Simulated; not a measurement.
# Run report: BH3ClOF, geometry relaxation

The run: geometry relaxation of BH3ClOF. Method and program: RKS PBE-D4/6-31G*.

It belongs to a series of runs on one base structure; here: end point A relaxed. Figures and captions count atoms from 1; the log counts them from 0 in places.

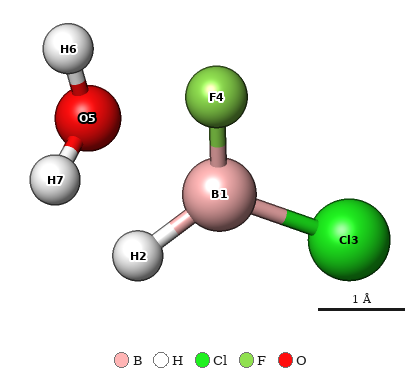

Figure 1. The starting structure (ball-and-stick view, seen at a tilt; atoms are numbered from 1 in the order of the input). Bond lengths as drawn: B–Cl 1.76 Å, B–F 1.33 Å, B–H 1.20 Å and H–O 0.98 to 0.99 Å.

Key numbers:

- outcome: converged
- total energy: −18002.6113 eV
- mean-field energy: −18002.5044 eV
- largest force (length of the vector) at the end: 0.009 eV/Å
- hardware: 1 thread of Arm Neoverse V2, 24 GiB of memory available, shared host
- wall time: 61 s
- peak memory: 0.15 GiB

The input:
```yaml
crystal:
  periodic: [false, false, false]
  atoms:
    - { symbol: B, position_ang: [0.105224, 0.281363, -0.075922] }
    - { symbol: H, position_ang: [0.092602, 0.367962, 1.117203] }
    - { symbol: Cl, position_ang: [1.558413, 0.700408, -0.985657] }
    - { symbol: F, position_ang: [-1.026198, 0.020296, -0.73184] }
    - { symbol: O, position_ang: [0.366006, -2.15297, 0.804621] }
    - { symbol: H, position_ang: [-0.532009, -2.415474, 0.507272] }
    - { symbol: H, position_ang: [0.181061, -1.462586, 1.495123] }
basis:
  gaussian: { orbitals: "6-31G*" }
hamiltonian:
  xc: pbe
  dispersion: d4
relax:
  f_tol: 0.03
  max_steps: 50
```

Run as:
```bash
dft run input.yaml --threads 1 --pin off --max-ram 2048MiB --backend cpu --events-out ev --progress --plain --runs-dir out
```

Output:
```
The last accepted step is kept in [file] (removed where the run ends without a failure and the disk answers)
Engine: dft, aarch64-unknown-linux-gnu
Functional definition: PBE
  parameter kappa = 0.804
  parameter beta = 0.06672455060314922
  exchange = pbe_x(kappa = kappa, mu = beta*pi^2/3)
  correlation = pbe_c(beta = beta)
771 factors; their error is unknown
mean field evaluation 1: about -17997.2498 eV, gradient 5.4e1 eV
mean field evaluation 2: about -17969.5465 eV, gradient 1.2e2 eV
mean field evaluation 4: about -18001.9897 eV, gradient 9.5e0 eV
mean field evaluation 8: about -18002.1335 eV, gradient 7.2e-2 eV
mean field evaluation 16: about -18002.0939 eV, gradient 6.0e-5 eV
mean field -18002.09390145 eV, -661.5647486207 hartree, gradient 6.0e-5 eV, S^2 0.000000; 0 other end points of the search recorded, 0 dependent functions left out
the calculation of the forces begins
reference -18002.09392347 eV, -661.5647494300 hartree; 21, 21 occupied and 49, 49 virtual orbitals, 771 factors
relax step   1: F+E_penalty+E_count = -18002.19073535 eV  Δ(F+E_penalty+E_count) = +0.000e0 eV  max|allowed force component| = 6.846e-1 eV/Å  Δτ_max = 0.0000 Å  (25 SCF iters, accepted)
these checks for a lower state are left out or cut short: starts, cluster_reference, orbital_swaps, neighbouring_geometries, increment
771 factors; their error is unknown
mean field -18002.11765550 eV, -661.5656215660 hartree, gradient 2.2e-5 eV, S^2 0.000000; 0 other end points of the search recorded, 0 dependent functions left out
[... from here on the field's lines of each further geometry are left out, up to the last ...]
relax step   2: F+E_penalty+E_count = -18002.21579990 eV  Δ(F+E_penalty+E_count) = -2.506e-2 eV  max|allowed force component| = 1.774e0 eV/Å  Δτ_max = 0.1954 Å  (32 SCF iters, accepted)
relax step   3: F+E_penalty+E_count = -18002.23547064 eV  Δ(F+E_penalty+E_count) = -1.967e-2 eV  max|allowed force component| = 2.608e0 eV/Å  Δτ_max = 0.1949 Å  (32 SCF iters, accepted)
relax step   4: F+E_penalty+E_count = -18002.36914224 eV  Δ(F+E_penalty+E_count) = -1.337e-1 eV  max|allowed force component| = 1.046e0 eV/Å  Δτ_max = 0.0837 Å  (28 SCF iters, accepted)
relax step   5: F+E_penalty+E_count = -18002.44296581 eV  Δ(F+E_penalty+E_count) = -7.382e-2 eV  max|allowed force component| = 5.046e-1 eV/Å  Δτ_max = 0.1382 Å  (27 SCF iters, accepted)
relax step   6: F+E_penalty+E_count = -18002.49593455 eV  Δ(F+E_penalty+E_count) = -5.297e-2 eV  max|allowed force component| = 4.433e-1 eV/Å  Δτ_max = 0.1044 Å  (27 SCF iters, accepted)
relax step   7: F+E_penalty+E_count = -18002.51140629 eV  Δ(F+E_penalty+E_count) = -1.547e-2 eV  max|allowed force component| = 2.213e-1 eV/Å  Δτ_max = 0.0516 Å  (27 SCF iters, accepted)
relax step   8: F+E_penalty+E_count = -18002.51485214 eV  Δ(F+E_penalty+E_count) = -3.446e-3 eV  max|allowed force component| = 8.767e-2 eV/Å  Δτ_max = 0.0259 Å  (28 SCF iters, accepted)
relax step   9: F+E_penalty+E_count = -18002.51596651 eV  Δ(F+E_penalty+E_count) = -1.114e-3 eV  max|allowed force component| = 2.031e-1 eV/Å  Δτ_max = 0.0593 Å  (27 SCF iters, accepted)
relax step  10: F+E_penalty+E_count = -18002.51528397 eV  Δ(F+E_penalty+E_count) = +6.825e-4 eV  max|allowed force component| = 3.989e-1 eV/Å  Δτ_max = 0.0773 Å  (27 SCF iters, rejected (line search))
relax step  11: F+E_penalty+E_count = -18002.51945923 eV  Δ(F+E_penalty+E_count) = -3.493e-3 eV  max|allowed force component| = 7.012e-2 eV/Å  Δτ_max = 0.0376 Å  (28 SCF iters, accepted)
relax step  12: F+E_penalty+E_count = -18002.52381104 eV  Δ(F+E_penalty+E_count) = -4.352e-3 eV  max|allowed force component| = 1.186e-1 eV/Å  Δτ_max = 0.1000 Å  (27 SCF iters, accepted)
relax step  13: F+E_penalty+E_count = -18002.51442956 eV  Δ(F+E_penalty+E_count) = +9.381e-3 eV  max|allowed force component| = 7.707e-1 eV/Å  Δτ_max = 0.1463 Å  (28 SCF iters, rejected (line search))
relax step  14: F+E_penalty+E_count = -18002.52812307 eV  Δ(F+E_penalty+E_count) = -4.312e-3 eV  max|allowed force component| = 1.056e-1 eV/Å  Δτ_max = 0.0732 Å  (27 SCF iters, accepted)
relax step  15: F+E_penalty+E_count = -18002.53191290 eV  Δ(F+E_penalty+E_count) = -3.790e-3 eV  max|allowed force component| = 1.831e-1 eV/Å  Δτ_max = 0.0731 Å  (27 SCF iters, accepted)
relax step  16: F+E_penalty+E_count = -18002.53313675 eV  Δ(F+E_penalty+E_count) = -1.224e-3 eV  max|allowed force component| = 4.807e-1 eV/Å  Δτ_max = 0.1113 Å  (27 SCF iters, accepted)
relax step  17: F+E_penalty+E_count = -18002.55489889 eV  Δ(F+E_penalty+E_count) = -2.176e-2 eV  max|allowed force component| = 8.355e-2 eV/Å  Δτ_max = 0.1687 Å  (27 SCF iters, accepted)
relax step  18: F+E_penalty+E_count = -18002.56052588 eV  Δ(F+E_penalty+E_count) = -5.627e-3 eV  max|allowed force component| = 1.849e-1 eV/Å  Δτ_max = 0.1034 Å  (27 SCF iters, accepted)
relax step  19: F+E_penalty+E_count = -18002.54996002 eV  Δ(F+E_penalty+E_count) = +1.057e-2 eV  max|allowed force component| = 9.922e-1 eV/Å  Δτ_max = 0.1965 Å  (33 SCF iters, rejected (line search))
relax step  20: F+E_penalty+E_count = -18002.57268484 eV  Δ(F+E_penalty+E_count) = -1.216e-2 eV  max|allowed force component| = 1.798e-1 eV/Å  Δτ_max = 0.0982 Å  (27 SCF iters, accepted)
relax step  21: F+E_penalty+E_count = -18002.58426136 eV  Δ(F+E_penalty+E_count) = -1.158e-2 eV  max|allowed force component| = 1.285e-1 eV/Å  Δτ_max = 0.1000 Å  (27 SCF iters, accepted)
relax step  22: F+E_penalty+E_count = -18002.57782452 eV  Δ(F+E_penalty+E_count) = +6.437e-3 eV  max|allowed force component| = 8.115e-1 eV/Å  Δτ_max = 0.1497 Å  (28 SCF iters, rejected (line search))
relax step  23: F+E_penalty+E_count = -18002.59146370 eV  Δ(F+E_penalty+E_count) = -7.202e-3 eV  max|allowed force component| = 9.713e-2 eV/Å  Δτ_max = 0.0748 Å  (27 SCF iters, accepted)
relax step  24: F+E_penalty+E_count = -18002.59660561 eV  Δ(F+E_penalty+E_count) = -5.142e-3 eV  max|allowed force component| = 1.784e-1 eV/Å  Δτ_max = 0.0739 Å  (27 SCF iters, accepted)
relax step  25: F+E_penalty+E_count = -18002.60429898 eV  Δ(F+E_penalty+E_count) = -7.693e-3 eV  max|allowed force component| = 5.004e-2 eV/Å  Δτ_max = 0.1125 Å  (28 SCF iters, accepted)
relax step  26: F+E_penalty+E_count = -18002.60379552 eV  Δ(F+E_penalty+E_count) = +5.035e-4 eV  max|allowed force component| = 1.800e-1 eV/Å  Δτ_max = 0.0632 Å  (27 SCF iters, rejected (line search))
relax step  27: F+E_penalty+E_count = -18002.60579394 eV  Δ(F+E_penalty+E_count) = -1.495e-3 eV  max|allowed force component| = 2.077e-2 eV/Å  Δτ_max = 0.0304 Å  (27 SCF iters, accepted)
relax step  28: F+E_penalty+E_count = -18002.60759585 eV  Δ(F+E_penalty+E_count) = -1.802e-3 eV  max|allowed force component| = 2.361e-1 eV/Å  Δτ_max = 0.0823 Å  (27 SCF iters, accepted)
relax step  29: F+E_penalty+E_count = -18002.60971477 eV  Δ(F+E_penalty+E_count) = -2.119e-3 eV  max|allowed force component| = 1.189e-1 eV/Å  Δτ_max = 0.0435 Å  (27 SCF iters, accepted)
relax step  30: F+E_penalty+E_count = -18002.60927256 eV  Δ(F+E_penalty+E_count) = +4.422e-4 eV  max|allowed force component| = 1.055e-1 eV/Å  Δτ_max = 0.0588 Å  (27 SCF iters, rejected (line search))
relax step  31: F+E_penalty+E_count = -18002.61059239 eV  Δ(F+E_penalty+E_count) = -8.776e-4 eV  max|allowed force component| = 1.606e-2 eV/Å  Δτ_max = 0.0283 Å  (28 SCF iters, accepted)
relax step  32: F+E_penalty+E_count = -18002.61104983 eV  Δ(F+E_penalty+E_count) = -4.574e-4 eV  max|allowed force component| = 3.896e-2 eV/Å  Δτ_max = 0.0397 Å  (27 SCF iters, accepted)
relax step  33: F+E_penalty+E_count = -18002.61116733 eV  Δ(F+E_penalty+E_count) = -1.175e-4 eV  max|allowed force component| = 6.678e-2 eV/Å  Δτ_max = 0.0426 Å  (27 SCF iters, accepted)
the calculation of the forces begins
reference -18002.50436604 eV, -661.5798329164 hartree; 21, 21 occupied and 49, 49 virtual orbitals, 771 factors
relax step  34: F+E_penalty+E_count = -18002.61131727 eV  Δ(F+E_penalty+E_count) = -1.499e-4 eV  max|allowed force component| = 9.252e-3 eV/Å  Δτ_max = 0.0036 Å  (30 SCF iters, accepted)
771 factors; their error is unknown
mean field evaluation 256: about -18002.5379 eV, gradient 1.9e0 eV
```

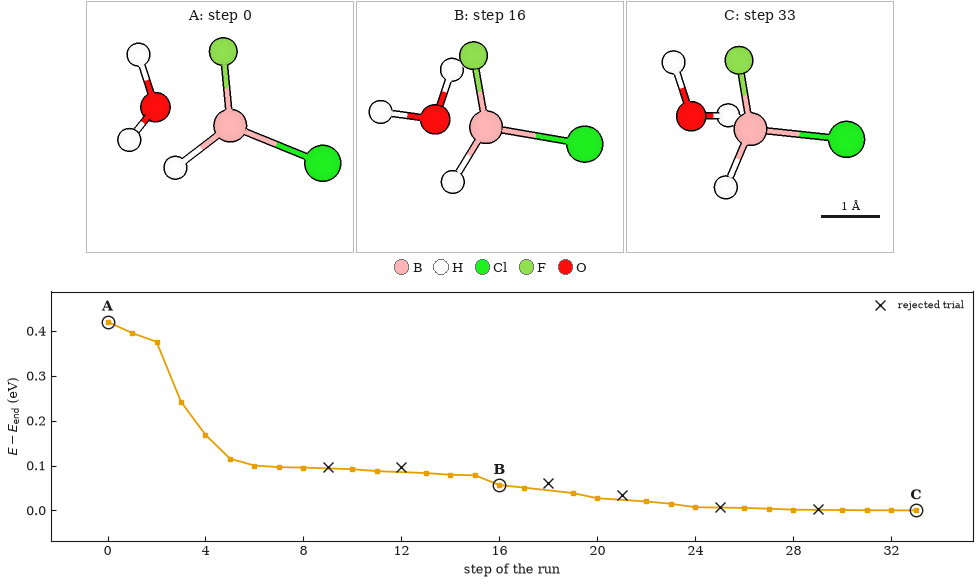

Figure 2. Frames of the relaxation (ball-and-stick view, seen at a tilt) above the curves, on which the letters mark them (the first geometry is step 0 here and step 1 in the log).

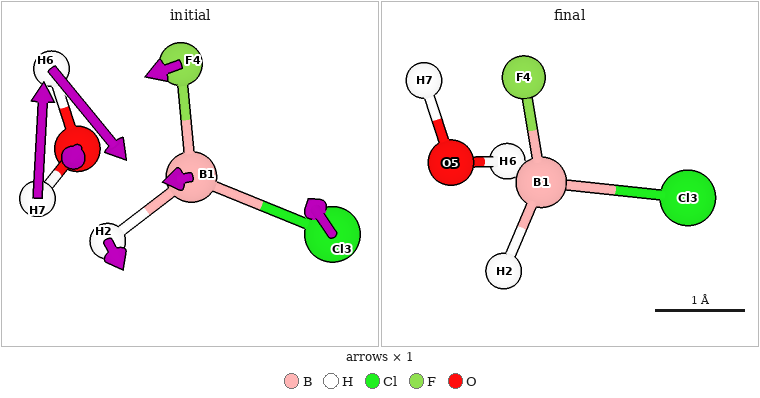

Figure 3. Before (left) and after (right) the relaxation, at one scale (ball-and-stick view, seen at a tilt). The pink arrows give the displacements, at true length. After 33 geometry steps the energy has fallen by 0.421 eV. The largest force component goes from 0.68 to 0.0093 eV/Å. The line search rejected the trial steps at points 9, 12, 18, 21, 25, 29 (counted from 0) and went back. H6 moves most after the best rigid fit: 1.39 Å. Largest moves by element: H 1.39 Å, Cl 0.79 Å, O 0.68 Å, F 0.46 Å, B 0.39 Å. Among the contacts that change: B1–Cl3 1.765 → 1.854 Å, B1–F4 1.334 → 1.366 Å, O5–H7 0.994 → 0.986 Å, O5–H6 0.982 → 0.988 Å. Among the angles that change: H2–B1–Cl3 120.4° → 114.8°, Cl3–B1–F4 119.4° → 114.7°, H6–O5–H7 103.1° → 105.7°. (Atoms are counted from 1 in the order of the input.)

```
mean field -18002.50434327 eV, -661.5798320794 hartree, gradient 2.4e-5 eV, S^2 0.000000; 1 other end points of the search recorded, 0 dependent functions left out
the calculation of the forces begins
reference -18002.50436604 eV, -661.5798329164 hartree; 21, 21 occupied and 49, 49 virtual orbitals, 771 factors
Total energy: -18002.61134005 eV, -661.5837641385 hartree
Atom 0 at     0.052770     0.056519     0.229132 Å, force    -0.000368     0.009252     0.000302 eV/Å
Atom 1 at     0.442712     0.803329     1.086069 Å, force     0.000461    -0.006403     0.003898 eV/Å
Atom 2 at     1.188420    -0.117418    -1.226002 Å, force     0.005256    -0.003504    -0.004350 eV/Å
Atom 3 at    -1.277758     0.052629    -0.082079 Å, force    -0.005506    -0.003759     0.002024 eV/Å
Atom 4 at     0.214868    -1.529298     0.960015 Å, force     0.000562     0.005655    -0.006504 eV/Å
Atom 5 at     0.807544    -2.014472     0.336547 Å, force    -0.007046    -0.000187     0.005809 eV/Å
Atom 6 at    -0.683456    -1.912290     0.827119 Å, force     0.006641    -0.001053    -0.001179 eV/Å
Dipole moment:    -0.157859    -0.790707     0.317528 e Å
```

Trajectory as extended XYZ (Å, eV, eV/Å), 15 of the 34 frames kept, from step=1 to step=34:
```
7
Properties=species:S:1:pos:R:3:forces:R:3 step=1 energy=-18002.19074
B     0.1052    0.2814   -0.0759    0.0783  -0.2786  -0.2216
H     0.0926    0.3680    1.1172   -0.0141   0.3211   0.1170
Cl    1.5584    0.7004   -0.9857   -0.1135  -0.0298   0.0876
F    -1.0262    0.0203   -0.7318    0.0582   0.0266   0.0481
O     0.3660   -2.1530    0.8046   -0.1824   0.5975   0.2412
H    -0.5320   -2.4155    0.5073    0.0854   0.0478   0.0531
H     0.1811   -1.4626    1.4951    0.0881  -0.6846  -0.3253
7
Properties=species:S:1:pos:R:3:forces:R:3 step=3 energy=-18002.23547
B     0.0865    0.2625   -0.0532    0.0238  -0.8904   0.3604
H     0.0439    0.5194    1.1259   -0.0331   0.3766  -0.1974
Cl    1.5730    0.5433   -0.9775   -0.0088   0.1268  -0.0138
F    -1.0316   -0.0666   -0.7122   -0.1139   0.3137  -0.0993
O     0.3603   -1.8868    0.6424   -0.8001   0.2051   2.6076
H    -0.5009   -2.3330    0.4411    0.3456   0.2277  -0.2678
H     0.2139   -1.6998    1.6643    0.5865  -0.3596  -2.3896
7
Properties=species:S:1:pos:R:3:forces:R:3 step=6 energy=-18002.49593
B     0.0797    0.0488    0.0500    0.0694  -0.1022   0.2852
H    -0.0092    0.5724    1.1422    0.0563  -0.0318  -0.0902
Cl    1.5653    0.3677   -0.9045    0.1855   0.1343  -0.1282
F    -1.0677   -0.1310   -0.6507   -0.1910  -0.0766  -0.0991
O     0.3737   -1.7225    0.6094   -0.1513   0.1058  -0.2593
H    -0.4593   -2.1485    0.3106   -0.0294  -0.0515  -0.1517
H     0.2625   -1.6480    1.5738    0.0603   0.0219   0.4433
7
Properties=species:S:1:pos:R:3:forces:R:3 step=8 energy=-18002.51485
B     0.0935    0.0100    0.0721    0.0304   0.0563   0.0318
H     0.0230    0.5821    1.1385    0.0249  -0.0411  -0.0138
Cl    1.5614    0.3829   -0.9271   -0.0193  -0.0251   0.0057
F    -1.0716   -0.1735   -0.6199   -0.0512  -0.0096  -0.0458
O     0.3615   -1.6834    0.6200   -0.0840   0.0041   0.0877
H    -0.4379   -2.1306    0.2550    0.0685   0.0291  -0.0249
H     0.2153   -1.6486    1.5921    0.0307  -0.0136  -0.0405
7
Properties=species:S:1:pos:R:3:forces:R:3 step=10 energy=-18002.51528 accepted=F
B     0.0911    0.0135    0.0937    0.0500  -0.1400  -0.3989
H     0.0728    0.5751    1.1552   -0.0737   0.1668   0.1175
Cl    1.5272    0.3481   -0.9735   -0.0442   0.0163   0.0725
F    -1.0921   -0.1718   -0.5850    0.1415   0.0262   0.2371
O     0.3829   -1.6569    0.6636   -0.0958   0.0399  -0.0206
H    -0.3279   -2.1331    0.1743    0.0332  -0.0563   0.0264
H     0.0911   -1.6359    1.6025   -0.0110  -0.0529  -0.0341
7
Properties=species:S:1:pos:R:3:forces:R:3 step=13 energy=-18002.51443 accepted=F
B     0.0986    0.0291    0.1071   -0.0483  -0.0712  -0.0095
H     0.1316    0.6331    1.1536    0.0018   0.0182  -0.0180
Cl    1.4908    0.3024   -1.0310   -0.0532  -0.0295   0.0267
F    -1.1228   -0.1545   -0.4903    0.0983   0.0378   0.0402
O     0.3955   -1.6310    0.7184   -0.7707  -0.3320   0.1260
H    -0.1502   -2.1866    0.0824    0.4317   0.4261   0.5907
H    -0.0983   -1.6535    1.5906    0.3404  -0.0494  -0.7561
7
Properties=species:S:1:pos:R:3:forces:R:3 step=15 energy=-18002.53191
B     0.0953    0.0262    0.1081   -0.0175   0.0149   0.0114
H     0.1278    0.6371    1.1511    0.0092  -0.0090  -0.0026
Cl    1.4900    0.2963   -1.0264   -0.0024  -0.0244  -0.0027
F    -1.1222   -0.1428   -0.4950    0.0044  -0.0026   0.0136
O     0.3862   -1.6253    0.7151   -0.1831  -0.0876   0.0112
H    -0.1438   -2.1898    0.0981    0.1325   0.1151   0.1390
H    -0.0882   -1.6626    1.5799    0.0568  -0.0065  -0.1699
7
Properties=species:S:1:pos:R:3:forces:R:3 step=17 energy=-18002.55490
B     0.0851    0.0422    0.1387   -0.0010  -0.0235   0.0352
H     0.2037    0.6912    1.1525    0.0051  -0.0255  -0.0547
Cl    1.4283    0.1894   -1.0885   -0.0139  -0.0094  -0.0011
F    -1.1680   -0.0971   -0.3909    0.0083   0.0236   0.0196
O     0.3755   -1.5824    0.7831   -0.0520   0.0361   0.0590
H     0.1298   -2.2002    0.0548    0.0263   0.0283   0.0256
H    -0.3094   -1.7042    1.4810    0.0272  -0.0296  -0.0835
7
Properties=species:S:1:pos:R:3:forces:R:3 step=20 energy=-18002.57268
B     0.0762    0.0523    0.1752   -0.0095  -0.0894  -0.1798
H     0.2520    0.7557    1.1392    0.0292  -0.0714  -0.0022
Cl    1.3780    0.0856   -1.1192    0.0013   0.0447   0.0129
F    -1.1974   -0.0632   -0.3113    0.0129   0.0317   0.0756
O     0.3571   -1.5578    0.8290   -0.0701   0.0301   0.0969
H     0.3227   -2.1689    0.0551    0.0587   0.0743  -0.0111
H    -0.4434   -1.7647    1.3628   -0.0225  -0.0201   0.0076
7
Properties=species:S:1:pos:R:3:forces:R:3 step=22 energy=-18002.57783 accepted=F
B     0.0675    0.0516    0.1955   -0.0115   0.0112   0.0957
H     0.3316    0.7824    1.1179   -0.0066  -0.0258  -0.0558
Cl    1.3091   -0.0023   -1.1628    0.0132  -0.0110  -0.0332
F    -1.2354   -0.0221   -0.2146    0.0153  -0.0022   0.0148
O     0.3153   -1.5334    0.8974   -0.5758  -0.6472  -0.3612
H     0.5598   -2.1124    0.1090   -0.2462   0.4699   0.6753
H    -0.6029   -1.8249    1.1884    0.8115   0.2051  -0.3356
7
Properties=species:S:1:pos:R:3:forces:R:3 step=25 energy=-18002.60430
B     0.0628    0.0535    0.2086   -0.0107   0.0166   0.0089
H     0.3648    0.7953    1.1061    0.0019  -0.0105  -0.0054
Cl    1.2755   -0.0424   -1.1803    0.0073  -0.0071  -0.0172
F    -1.2491   -0.0002   -0.1732    0.0091  -0.0107   0.0205
O     0.2853   -1.5338    0.9188   -0.0497  -0.0335  -0.0181
H     0.6387   -2.0770    0.1722   -0.0079   0.0291   0.0456
H    -0.6329   -1.8562    1.0787    0.0500   0.0160  -0.0343
7
Properties=species:S:1:pos:R:3:forces:R:3 step=27 energy=-18002.60579
B     0.0631    0.0530    0.2115   -0.0046   0.0196  -0.0075
H     0.3731    0.7975    1.1031    0.0105  -0.0065   0.0050
Cl    1.2669   -0.0482   -1.1873   -0.0070  -0.0164   0.0067
F    -1.2514    0.0022   -0.1612   -0.0048  -0.0084   0.0098
O     0.2779   -1.5340    0.9252   -0.0005   0.0077  -0.0062
H     0.6585   -2.0713    0.1891    0.0097   0.0054   0.0130
H    -0.6430   -1.8603    1.0504   -0.0033  -0.0014  -0.0208
7
Properties=species:S:1:pos:R:3:forces:R:3 step=29 energy=-18002.60971
B     0.0586    0.0553    0.2218   -0.0094  -0.0118   0.0058
H     0.4088    0.8020    1.0962    0.0103   0.0061  -0.0139
Cl    1.2263   -0.0890   -1.2088   -0.0080   0.0036   0.0121
F    -1.2660    0.0241   -0.1166    0.0057   0.0054   0.0019
O     0.2475   -1.5297    0.9472   -0.0626  -0.0832  -0.0698
H     0.7448   -2.0403    0.2599   -0.0550   0.0476   0.0765
H    -0.6749   -1.8834    0.9312    0.1189   0.0322  -0.0126
7
Properties=species:S:1:pos:R:3:forces:R:3 step=32 energy=-18002.61105
B     0.0545    0.0583    0.2263   -0.0019  -0.0190  -0.0019
H     0.4302    0.8056    1.0893    0.0007  -0.0062  -0.0012
Cl    1.2033   -0.1075   -1.2186   -0.0005   0.0047  -0.0019
F    -1.2738    0.0429   -0.0949    0.0002   0.0048   0.0018
O     0.2272   -1.5301    0.9552   -0.0191  -0.0279  -0.0227
H     0.7846   -2.0255    0.3064   -0.0184   0.0225   0.0265
H    -0.6810   -1.9048    0.8671    0.0390   0.0212  -0.0006
7
Properties=species:S:1:pos:R:3:forces:R:3 step=34 energy=-18002.61132
B     0.0528    0.0565    0.2291   -0.0004   0.0093   0.0003
H     0.4427    0.8033    1.0861    0.0005  -0.0064   0.0039
Cl    1.1884   -0.1174   -1.2260    0.0053  -0.0035  -0.0043
F    -1.2778    0.0526   -0.0821   -0.0055  -0.0038   0.0020
O     0.2149   -1.5293    0.9600    0.0006   0.0057  -0.0065
H     0.8075   -2.0145    0.3365   -0.0070  -0.0002   0.0058
H    -0.6835   -1.9123    0.8271    0.0066  -0.0011  -0.0012
```
